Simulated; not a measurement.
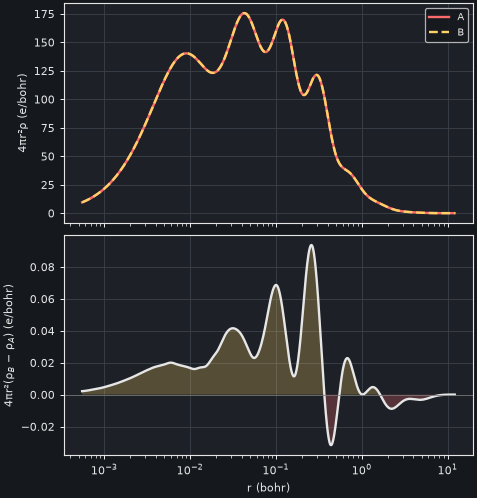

Pa⁺ (Z = 91, 90 electrons) in [Rn] 5f2 7s2 (5f5/2: 2) was computed by two methods: Slater X-alpha with alpha = 0.63; Slater X-alpha with alpha = 0.643. Both runs are Dirac and spherical. Computed with the in-house radial solver.

The plot shows both radial densities and the radial density of run B less that of run A; on the logarithmic r axis, areas aren't charges.

A is Slater X-alpha with alpha = 0.63 and B is Slater X-alpha with alpha = 0.643.

> How do the two densities differ?

B holds 0.024 electrons more than A where the difference is positive (most at r = 0.26 bohr) and as many fewer where it is negative (most at r = 0.44 bohr), out of 90 electrons.

Two timed runs behind this took 0.21 s of wall time each, on one thread (processor not recorded).
